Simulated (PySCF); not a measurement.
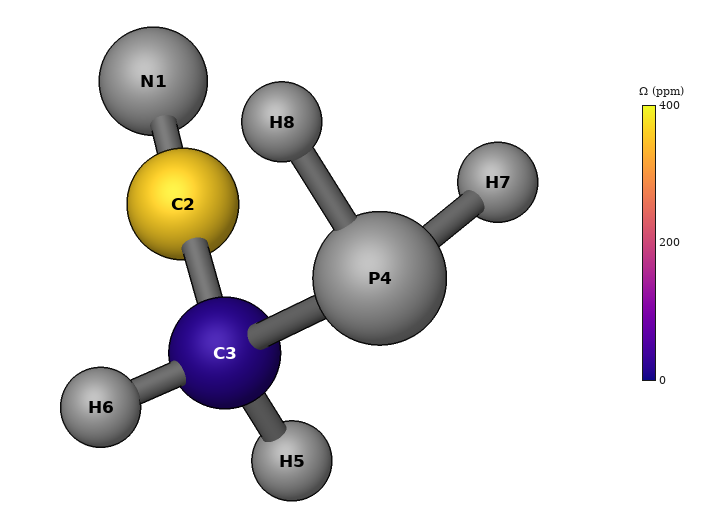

The C atoms are coloured by the span of their shielding tensor. Computed geometry: GFN2-xTB optimisation. No frequency run is at hand to confirm it as a minimum. Level of theory: GIAO PBE0/pcSseg-1 NMR shielding, non-relativistic, gas phase (PySCF 2.14.0). Principal shieldings σ11 ≤ σ22 ≤ σ33, span Ω = σ33 − σ11, skew κ = 3(σiso − σ22)/Ω.

**Which C atom has the most anisotropic shielding?**

C2, with a span of 359 ppm.

Give the shielding tensors of the C atoms.

```tsv
atom	σ11	σ22	σ33	σiso	Ω	κ
C2	−62.8	−45.1	296.7	62.9	359.5	0.90
C3	175.0	182.7	194.8	184.2	19.9	0.23
```

Shieldings and span in ppm.

The geometry is semi-empirical. Around P such bond lengths and angles can be off by a tenth of an ångström or more and by several degrees, and values that hang on the shape move with them.

Cost: the PBE0/pcSseg-1 NMR shielding run behind this (8 atoms in its input) took 17 s (wall time) on one thread (processor not recorded).
